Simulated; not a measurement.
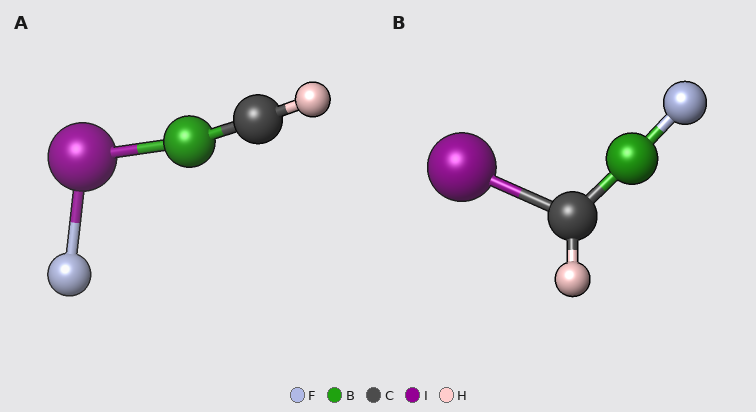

2 stationary structures of one formula. Geometries: PBE0-D4/def2-TZVP. Electronic energies: RHF-CCSD(T) (frozen core)/def2-TZVPP, without zero-point energy. No frequency run is at hand to confirm each as a minimum.

**Rank them by energy, lowest first.**

B is lowest (Cs); A lies 4.522 eV above it (Cs).

Cost: of two timed runs behind this (CCSD(T)/def2-TZVPP; inputs of 5 atoms), the shorter needed 52 s of wall time and the longer 61 s, on 2 threads of Arm Neoverse V1. The hosts were shared with other jobs. The program was a development build.
